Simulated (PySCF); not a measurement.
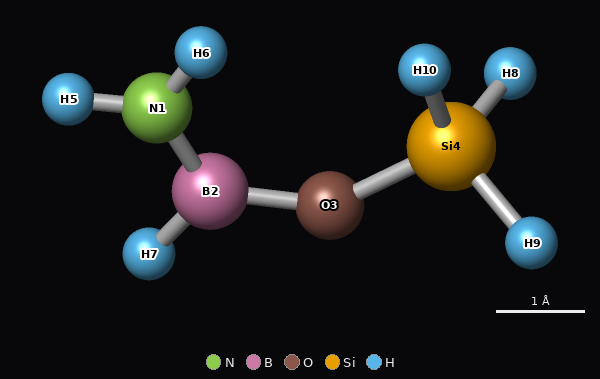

The input geometry of run 1 (ball-and-stick view, seen at a tilt; atoms are numbered from 1 in the order of the input). Bond lengths as drawn: B–H 1.21 Å, B–N 1.40 Å, B–O 1.37 Å, H–N 1.01 Å, H–Si 1.49 to 1.50 Å and O–Si 1.66 Å.

## Two runs on BSiNH6O

System: BSiNH6O, SMILES NBO[SiH3].
Method of run 1: TDDFT PBE0/def2-SVP, vertical, gas phase, core orbitals frozen in the response (PySCF 2.14.0).

The geometry comes from this level: PBE0-D3(BJ)/def2-SVP. Text and figures count atoms from 1; the logs count them from 0 in places.

### Input file, run 1
```
{"job": {"kind": "uv", "xc": "PBE0", "basis": "def2-SVP"}, "charge": 0, "multiplicity": 1}
N     -1.716258    -0.082111    -0.031895
B     -0.719461    -1.060116     0.087044
O      0.595184    -0.756711     0.332124
Si     1.562271     0.575909     0.525898
H     -2.679811    -0.327954    -0.207819
H     -1.554600     0.912716     0.058388
H     -1.022632    -2.227234    -0.029285
H      2.394124     0.772146    -0.696283
H      2.445802     0.358463     1.705009
H      0.744654     1.811591     0.753249
```

The first line tells a small driver script what to run in PySCF; the rest is the geometry in Å.

Launched with:
```bash
OMP_NUM_THREADS=1 python <driver script> task.json out
```

Hardware: 1 CPU thread, shared host.

### Output (run 1)
```
coarse grid: 8584 points
cycle   1  E = -447.3729743795  dE =  2.191e-01  |g| = 6.934e-01  |ddm| = 2.984e+00
cycle   2  E = -447.2207819493  dE =  1.522e-01  |g| = 1.118e+00  |ddm| = 1.513e+00
cycle   3  E = -447.4665702284  dE = -2.458e-01  |g| = 1.105e-01  |ddm| = 1.031e+00
cycle   4  E = -447.4685759006  dE = -2.006e-03  |g| = 4.917e-02  |ddm| = 1.054e-01
cycle   5  E = -447.4690908124  dE = -5.149e-04  |g| = 7.753e-03  |ddm| = 3.753e-02
cycle   6  E = -447.4691054827  dE = -1.467e-05  |g| = 1.387e-03  |ddm| = 8.264e-03
cycle   7  E = -447.4691060295  dE = -5.469e-07  |g| = 1.609e-04  |ddm| = 1.790e-03
final grid: 77568 points
cycle   8  E = -447.5272698578  dE = -1.092e-05  |g| = 7.442e-03  |ddm| = 1.477e-02
cycle   9  E = -447.5272531808  dE =  1.668e-05  |g| = 1.179e-02  |ddm| = 1.268e-02
cycle  10  E = -447.5272810337  dE = -2.785e-05  |g| = 7.404e-04  |ddm| = 8.170e-03
cycle  11  E = -447.5272811648  dE = -1.311e-07  |g| = 1.492e-04  |ddm| = 8.300e-04
cycle  12  E = -447.5272811687  dE = -3.881e-09  |g| = 5.949e-05  |ddm| = 1.410e-04
cycle  13  E = -447.5272811695  dE = -8.151e-10  |g| = 8.609e-06  |ddm| = 5.230e-05
converged SCF energy = -447.5272811695

Static polarisability (au): isotropic 45.222, principal 36.614 44.818 54.234

Singlet excitations
state   eV       nm        f      main configurations
  1   7.3533    168.6   0.00557   H->L 0.96
  2   7.9023    156.9   0.02889   H-1->L 0.94
  3   8.1724    151.7   0.03869   H->L+2 0.41, H->L+1 0.32, H-1->L+1 0.13
  4   8.2474    150.3   0.02835   H-1->L+1 0.82
  5   8.3801    148.0   0.15728   H->L+1 0.54, H->L+2 0.27, H-2->L 0.10
  6   8.6818    142.8   0.00808   H-2->L 0.71, H->L+2 0.19
  7   8.9075    139.2   0.01168   H->L+3 0.66, H->L+5 0.10
  8   9.1049    136.2   0.00092   H->L+5 0.46, H->L+4 0.11, H-1->L+2 0.10
  9   9.1224    135.9   0.01521   H-1->L+2 0.63, H-3->L 0.14
 10   9.2794    133.6   0.04482   H-3->L 0.67, H-1->L+2 0.12

Triplet excitations (Tamm-Dancoff, eV): 6.6995 7.0847 7.4669 7.6783
```

Run 2 used a changed input.

### The two runs side by side

| quantity | run 1 | run 2 |
| --- | --- | --- |
| outcome | converged | converged |
| total energy (hartree) | −447.527281 | −447.706806 |
| HOMO (eV) | −7.85 | −7.67 |
| LUMO (eV) | 0.84 | 0.72 |
| dipole moment (D) | 2.22 | 2.18 |
| lowest excitation (eV) | 7.35 | 7.13 |
| SCF iterations | 13 | 13 |
| strongest computed line (eV) | 8.38 | 8.42 |
| basis functions | 90 | 72 |
| wall time (shared host) | 8.8 s | 7 s |

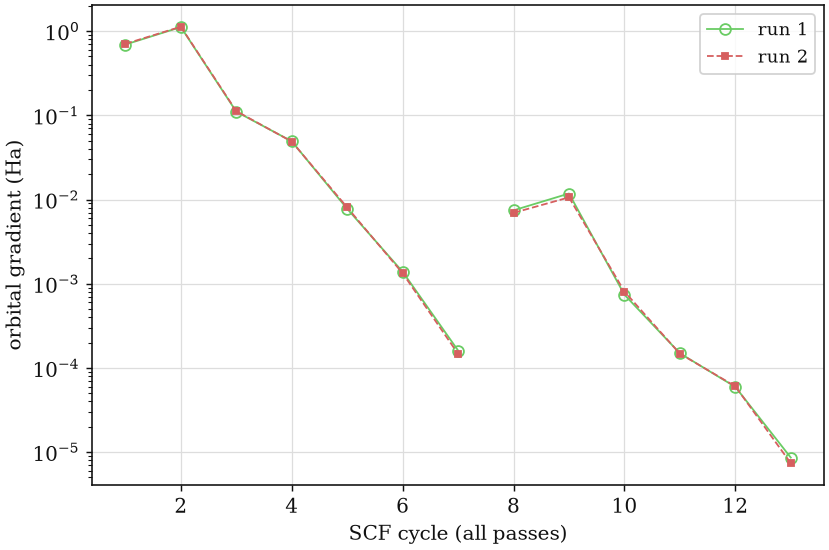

Convergence of the two runs: orbital gradient against the SCF cycle. A break in a curve parts two SCF passes (coarse and final grid). Run 1 takes 13 cycles in all, and run 2 takes 13.

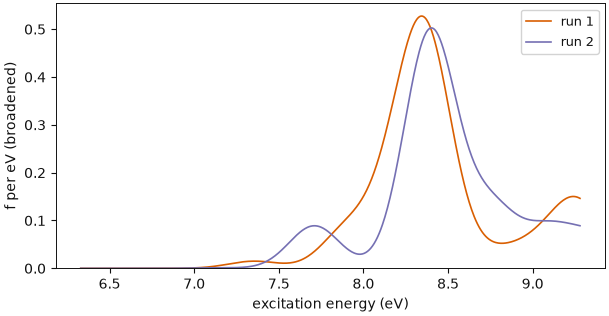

Absorption of the two runs from their computed states, each broadened by a Gaussian of 0.35 eV full width; the range ends where the shorter list of states ends.

Which change of the input explains these differences?

The change (lines with − go, lines with + come):
```diff
-"basis": "def2-SVP"
+"basis": "6-31G*"
```

The total energy of run 2 is 112.7 kcal/mol lower, which measures the change of settings and not a stability. The HOMO goes from −7.85 to −7.67 eV. The LUMO goes from 0.84 to 0.72 eV. The dipole moment goes from 2.22 to 2.18 D. The lowest excitation goes from 7.35 to 7.13 eV. The strongest computed line goes from 8.38 to 8.42 eV (the strongest in each run, whichever transition that is). The number of SCF iterations is the same. The basis functions go from 90 to 72.

### Output (run 2)
```
coarse grid: 8584 points
cycle   1  E = -447.6469732559  dE =  2.452e-01  |g| = 7.063e-01  |ddm| = 2.696e+00
cycle   2  E = -447.4936238070  dE =  1.533e-01  |g| = 1.128e+00  |ddm| = 1.428e+00
cycle   3  E = -447.7447154958  dE = -2.511e-01  |g| = 1.123e-01  |ddm| = 9.726e-01
cycle   4  E = -447.7468035207  dE = -2.088e-03  |g| = 4.881e-02  |ddm| = 1.027e-01
cycle   5  E = -447.7473090695  dE = -5.055e-04  |g| = 8.058e-03  |ddm| = 3.730e-02
cycle   6  E = -447.7473251080  dE = -1.604e-05  |g| = 1.332e-03  |ddm| = 7.427e-03
cycle   7  E = -447.7473256117  dE = -5.036e-07  |g| = 1.469e-04  |ddm| = 1.471e-03
final grid: 77568 points
cycle   8  E = -447.7067960081  dE = -8.662e-06  |g| = 6.947e-03  |ddm| = 1.193e-02
cycle   9  E = -447.7067831246  dE =  1.288e-05  |g| = 1.061e-02  |ddm| = 1.150e-02
cycle  10  E = -447.7068061250  dE = -2.300e-05  |g| = 8.074e-04  |ddm| = 7.210e-03
cycle  11  E = -447.7068062749  dE = -1.499e-07  |g| = 1.476e-04  |ddm| = 7.854e-04
cycle  12  E = -447.7068062787  dE = -3.756e-09  |g| = 6.048e-05  |ddm| = 1.335e-04
cycle  13  E = -447.7068062795  dE = -8.151e-10  |g| = 7.388e-06  |ddm| = 4.336e-05
converged SCF energy = -447.7068062795

Static polarisability (au): isotropic 41.567, principal 31.770 41.616 51.316

Singlet excitations
state   eV       nm        f      main configurations
  1   7.1296    173.9   0.00039   H->L 0.96
  2   7.7102    160.8   0.03315   H-1->L 0.95
  3   8.3493    148.5   0.06745   H->L+1 0.39, H-2->L 0.28, H-1->L+1 0.14
  4   8.4160    147.3   0.09211   H-1->L+1 0.43, H->L+1 0.40, H-2->L 0.11
  5   8.4351    147.0   0.02981   H-2->L 0.47, H-1->L+1 0.39, H->L+1 0.09
  6   8.7459    141.8   0.04527   H->L+3 0.36, H->L+4 0.21, H->L+2 0.20
  7   8.9390    138.7   0.00457   H->L+2 0.66, H->L+3 0.25
  8   9.1023    136.2   0.02735   H-3->L 0.89
  9   9.3668    132.4   0.02176   H->L+4 0.56, H->L+3 0.21, H-1->L+2 0.11
 10   9.4813    130.8   0.00257   H-1->L+3 0.64, H-1->L+2 0.20

Triplet excitations (Tamm-Dancoff, eV): 6.7626 6.9335 7.3290 7.8724
```

Hardware for the timed runs behind this: one thread of Arm Neoverse N1. The machines were shared with other jobs.
